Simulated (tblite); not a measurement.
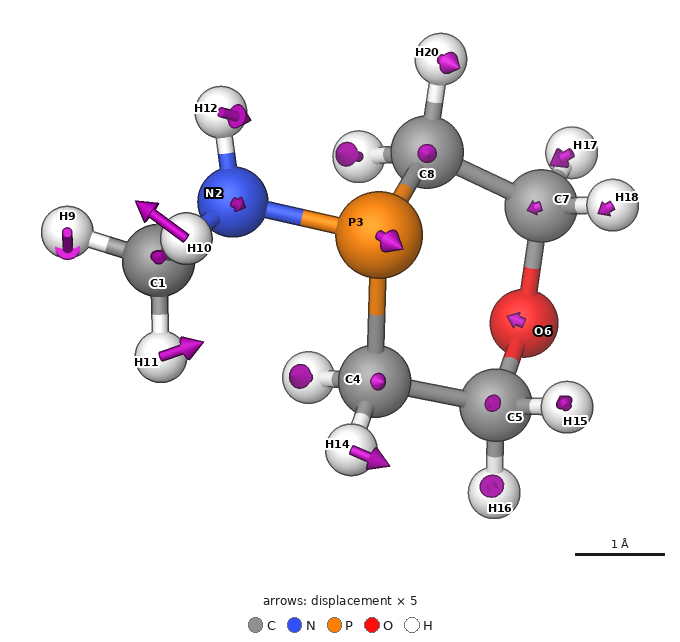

A relaxation of C5H12NOP. The starting structure is drawn; purple arrows show the displacements, 5 times their true length. The two geometries are superimposed by the best rigid fit.

The picture is a ball-and-stick view, seen at a tilt.

These are results of GFN2-xTB geometry optimisation, gas phase (tblite 0.8.0), not measurements. 

Which element moves most?

Hydrogen: up to 0.15 Å, against 0.08 Å for phosphorus.

Describe the change and its energy.

The largest move after the best rigid fit is that of an H atom, 0.15 Å. Largest moves by element: H 0.15 Å, P 0.08 Å, C 0.05 Å, O 0.04 Å, N 0.04 Å. Some distances before and after: N–P 1.699 → 1.731 Å, C–O 1.438 → 1.407 Å, C–P 1.885 → 1.866 Å, H–N 1.033 → 1.019 Å. Among the angles between lasting bonds that change: N–P–C 99.3° → 95.4°, C–C–H 112.9° → 109.4°, N–C–H 111.6° → 114.1°. After 48 geometry steps the energy has fallen by 2.66 kcal/mol.
